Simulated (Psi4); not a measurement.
# Interaction calculation of BSiH5S (part 1 of 2)

The run: interaction calculation of BSiH5S, SMILES [BH].[SiH3]S. Method and program: SAPT0/cc-pVDZ, RHF (Psi4 1.11).

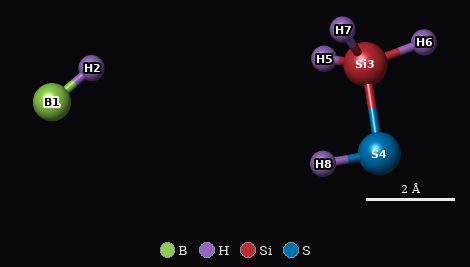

Figure 1. The structure as given in the input (ball-and-stick view, seen at a tilt; atoms are numbered from 1 in the order of the input). Bond lengths as drawn: B–H 1.23 Å, H–S 1.34 Å, H–Si 1.48 Å and S–Si 2.14 Å.

Key numbers:

```csv
quantity,value
outcome,converged
SCF energy,−713.936061 hartree
basis functions,75
hardware,"1 thread of AMD EPYC (Zen 5), 32 GiB of memory available, shared host"
wall time,3.3 s
peak memory,0.28 GiB
```

The input (job.py):
```python
import psi4

psi4.set_memory(1600000000)
psi4.set_num_threads(1)
psi4.set_output_file('bh5ssi.out', False)

mol = psi4.geometry("""
0 1
B      0.000000     0.000000    -0.616200
H      0.000000     0.000000     0.616200
--
0 1
Si     4.064980     1.591570     5.142890
S      5.491450     2.644880     3.949880
H      2.673720     1.994650     4.815650
H      4.385670     1.968900     6.539850
H      4.189410     0.121600     4.973350
H      5.030470     2.170240     2.780400
units angstrom
symmetry c1
no_reorient
no_com
""")

options = {'basis': 'cc-pVDZ', 'scf_type': 'df'}
psi4.set_options(options)

result, w = psi4.energy("sapt0", return_wfn=True)
print(f'total energy {result:.8f} hartree = {result * 27.211386:.5f} eV')
```

Launched with:
```bash
python job.py
```

The program's output:
```
Psi4 1.11 release

   => Loading Basis Set <=

    Name: CC-PVDZ
    Role: ORBITAL
    Keyword: BASIS

   => Loading Basis Set <=

    Name: CC-PVDZ
    Role: ORBITAL
    Keyword: BASIS

  //>>>>>>>>>>>>>>>>>>>>>>>>>>>>>>>>>>>//
  //              Dimer HF             //
  //<<<<<<<<<<<<<<<<<<<<<<<<<<<<<<<<<<<//

   => Loading Basis Set <=

    Name: CC-PVDZ
    Role: ORBITAL
    Keyword: BASIS

         ---------------------------------------------------------
                                   SCF
                              RHF Reference
                        1 Threads,   1525 MiB Core
         ---------------------------------------------------------

  ==> Geometry <==

    Molecular point group: c1
    Full point group: C1

    Geometry (in Angstrom), charge = 0, multiplicity = 1:

       Center              X                  Y                   Z               Mass
    ------------   -----------------  -----------------  -----------------  -----------------
         B            0.000000000000     0.000000000000    -0.616200000000    11.009305360000
         H            0.000000000000     0.000000000000     0.616200000000     1.007825032230
         SI           4.064980000000     1.591570000000     5.142890000000    27.976926534650
         S            5.491450000000     2.644880000000     3.949880000000    31.972071174400
         H            2.673720000000     1.994650000000     4.815650000000     1.007825032230
         H            4.385670000000     1.968900000000     6.539850000000     1.007825032230
         H            4.189410000000     0.121600000000     4.973350000000     1.007825032230
         H            5.030470000000     2.170240000000     2.780400000000     1.007825032230

  Running in c1 symmetry.

  Rotational constants: A =      0.21317  B =      0.00549  C =      0.00536 [cm^-1]
  Rotational constants: A =   6390.55864  B =    164.61767  C =    160.80316 [MHz]
  Nuclear repulsion =  106.323433371122036

  Charge       = 0
  Multiplicity = 1
  Electrons    = 40
  Nalpha       = 20
  Nbeta        = 20

  ==> Algorithm <==

  SCF Algorithm Type is DF.
  DIIS enabled.
  MOM disabled.
  Fractional occupation disabled.
  Guess Type is SAD.
  Energy threshold   = 1.00e-08
  Density threshold  = 1.00e-08
  Integral threshold = 1.00e-12

  ==> Primary Basis <==

  Basis Set: CC-PVDZ
    Blend: CC-PVDZ
    Number of shells: 37
    Number of basis functions: 75
    Number of Cartesian functions: 78
    Spherical Harmonics?: true
    Max angular momentum: 2

   => Loading Basis Set <=

    Name: (CC-PVDZ AUX)
    Role: JKFIT
    Keyword: DF_BASIS_SCF

  ==> Integral Setup <==

  DFHelper Memory: AOs need 0.016 GiB; user supplied 1.118 GiB.
  SCF_SUBTYPE=INCORE selected. In-core MEM_DF algorithm will be used.
  Using in-core AOs.

  ==> MemDFJK: Density-Fitted J/K Matrices <==

    J tasked:                   Yes
    K tasked:                   Yes
    wK tasked:                   No
    Memory [MiB]:              1144
    Algorithm:                 Core
    Schwarz Cutoff:           1E-12
    Mask sparsity (%):      16.7111
    Fitting Condition:        1E-10

   => Auxiliary Basis Set <=

  Basis Set: (CC-PVDZ AUX)
    Blend: CC-PVDZ-JKFIT
    Number of shells: 141
    Number of basis functions: 409
    Number of Cartesian functions: 466
    Spherical Harmonics?: true
    Max angular momentum: 3

  Minimum eigenvalue in the overlap matrix is 1.1005746846E-02.
  Reciprocal condition number of the overlap matrix is 2.7823310372E-03.
    Using symmetric orthogonalization.

  ==> Pre-Iterations <==

  SCF Guess: Superposition of Atomic Densities via on-the-fly atomic UHF (no occupation information).

   -------------------------
    Irrep   Nso     Nmo
   -------------------------
     A         75      75
   -------------------------
    Total      75      75
   -------------------------

  ==> Iterations <==

                           Total Energy        Delta E     RMS |[F,P]|

   @DF-RHF iter SAD:  -712.83103079644729   -7.12831e+02   0.00000e+00
   @DF-RHF iter   1:  -713.89429057513269   -1.06326e+00   2.64788e-03 DIIS/ADIIS
   @DF-RHF iter   2:  -713.93187191798097   -3.75813e-02   8.32058e-04 DIIS/ADIIS
   @DF-RHF iter   3:  -713.93547540625946   -3.60349e-03   2.61822e-04 DIIS/ADIIS
   @DF-RHF iter   4:  -713.93603910749937   -5.63701e-04   4.64582e-05 DIIS
   @DF-RHF iter   5:  -713.93605985266333   -2.07452e-05   9.23696e-06 DIIS
   @DF-RHF iter   6:  -713.93606056398437   -7.11321e-07   2.62167e-06 DIIS
   @DF-RHF iter   7:  -713.93606062066431   -5.66799e-08   5.53892e-07 DIIS
   @DF-RHF iter   8:  -713.93606062377899   -3.11468e-09   1.11774e-07 DIIS
   @DF-RHF iter   9:  -713.93606062390904   -1.30058e-10   3.29222e-08 DIIS
   @DF-RHF iter  10:  -713.93606062392507   -1.60298e-11   1.46128e-08 DIIS
   @DF-RHF iter  11:  -713.93606062393098   -5.91172e-12   7.05431e-09 DIIS
  Energy and wave function converged.

  ==> Post-Iterations <==

    Orbital Energies [Eh]
    ---------------------

    Doubly Occupied:

       1A    -91.952778     2A    -68.812460     3A     -8.958106
       4A     -7.689486     5A     -6.639870     6A     -6.638695
       7A     -6.636555     8A     -6.160281     9A     -4.266831
      10A     -4.266006    11A     -4.265682    12A     -0.976796
      13A     -0.721151    14A     -0.649675    15A     -0.560203
      16A     -0.505948    17A     -0.488784    18A     -0.451703
      19A     -0.379229    20A     -0.347386

    Virtual:

      21A      0.056026    22A      0.056252    23A      0.130425
      24A      0.161273    25A      0.173535    26A      0.183230
      27A      0.208028    28A      0.253607    29A      0.387995
      30A      0.392053    31A      0.406410    32A      0.407263
      33A      0.444205    34A      0.480034    35A      0.494311
      36A      0.494533    37A      0.529389    38A      0.532426
      39A      0.544565    40A      0.589351    41A      0.591119
      42A      0.630406    43A      0.722164    44A      0.735158
      45A      0.774902    46A      0.792091    47A      0.805339
      48A      0.863569    49A      0.867392    50A      0.867468
      51A      0.900569    52A      0.900573    53A      0.925068
      54A      0.962487    55A      1.005744    56A      1.121442
      57A      1.135403    58A      1.261849    59A      1.347304
      60A      1.362503    61A      1.472502    62A      1.635001
      63A      1.639421    64A      1.694468    65A      1.714167
      66A      1.775835    67A      1.836441    68A      1.836513
      69A      1.895999    70A      1.925091    71A      2.126832
      72A      2.251602    73A      2.261916    74A      2.345724
      75A      2.429593

    Final Occupation by Irrep:
              A
    DOCC [    20 ]
    NA   [    20 ]
    NB   [    20 ]

  @DF-RHF Final Energy:  -713.93606062393098

   => Energetics <=

    Nuclear Repulsion Energy =            106.3234333711220359
    One-Electron Energy =               -1197.7837407519202770
    Two-Electron Energy =                 377.5242467568672282
    Total Energy =                       -713.9360606239309845

Computation Completed

Properties will be evaluated at   0.000000,   0.000000,   0.000000 [a0]

Properties computed using the SCF density matrix

 Multipole Moments:

 ------------------------------------------------------------------------------------
     Multipole            Electronic (a.u.)      Nuclear  (a.u.)        Total (a.u.)
 ------------------------------------------------------------------------------------

 L = 1.  Multiply by 2.5417464519 to convert [e a0] to [Debye]
 Dipole X            :       -304.7252881          304.3445310           -0.3807571
 Dipole Y            :       -134.2157631          133.8973950           -0.3183681
 Dipole Z            :       -286.3991214          286.9416652            0.5425438
 Magnitude           :                                                    0.7353149

 ------------------------------------------------------------------------------------

	total time  =          1 seconds =       0.02 minutes

  //>>>>>>>>>>>>>>>>>>>>>>>>>>>>>>>>>>>//
  //            Monomer A HF           //
  //<<<<<<<<<<<<<<<<<<<<<<<<<<<<<<<<<<<//

  ==> Geometry <==

    Molecular point group: c1
    Full point group: C1

    Geometry (in Angstrom), charge = 0, multiplicity = 1:

       Center              X                  Y                   Z               Mass
    ------------   -----------------  -----------------  -----------------  -----------------
         B            0.000000000000     0.000000000000    -0.616200000000    11.009305360000
         H            0.000000000000     0.000000000000     0.616200000000     1.007825032230
      Gh(SI)          4.064980000000     1.591570000000     5.142890000000    27.976926534650
      Gh(S)           5.491450000000     2.644880000000     3.949880000000    31.972071174400
      Gh(H)           2.673720000000     1.994650000000     4.815650000000     1.007825032230
      Gh(H)           4.385670000000     1.968900000000     6.539850000000     1.007825032230
      Gh(H)           4.189410000000     0.121600000000     4.973350000000     1.007825032230
      Gh(H)           5.030470000000     2.170240000000     2.780400000000     1.007825032230

  Running in c1 symmetry.

  Rotational constants: A =      0.21317  B =      0.00549  C =      0.00536 [cm^-1]
  Rotational constants: A =   6390.55864  B =    164.61767  C =    160.80316 [MHz]
  Nuclear repulsion =    2.146937725860111

  Charge       = 0
  Multiplicity = 1
  Electrons    = 6
  Nalpha       = 3
  Nbeta        = 3

  ==> Iterations <==

                           Total Energy        Delta E     RMS |[F,P]|

   @DF-RHF iter SAD:   -24.46323943973013   -2.44632e+01   0.00000e+00
   @DF-RHF iter   1:   -25.12017864831778   -6.56939e-01   9.68041e-04 DIIS/ADIIS
   @DF-RHF iter   2:   -25.12524002967331   -5.06138e-03   1.27190e-04 DIIS/ADIIS
   @DF-RHF iter   3:   -25.12533763786756   -9.76082e-05   2.06627e-05 DIIS
   @DF-RHF iter   4:   -25.12534084731798   -3.20945e-06   3.77361e-06 DIIS
   @DF-RHF iter   5:   -25.12534099491715   -1.47599e-07   6.01644e-07 DIIS
   @DF-RHF iter   6:   -25.12534099898496   -4.06781e-09   7.87472e-08 DIIS
   @DF-RHF iter   7:   -25.12534099904778   -6.28191e-11   4.83665e-09 DIIS
  Energy and wave function converged.

  ==> Post-Iterations <==

    Final Occupation by Irrep:
              A
    DOCC [     3 ]
    NA   [     3 ]
    NB   [     3 ]

  @DF-RHF Final Energy:   -25.12534099904778

   => Energetics <=

    Nuclear Repulsion Energy =              2.1469377258601106
    One-Electron Energy =                 -37.1871962196917138
    Two-Electron Energy =                   9.9149174947838219
    Total Energy =                        -25.1253409990477792

Computation Completed

Properties will be evaluated at   0.000000,   0.000000,   0.000000 [a0]

Properties computed using the SCF density matrix

 Multipole Moments:
```
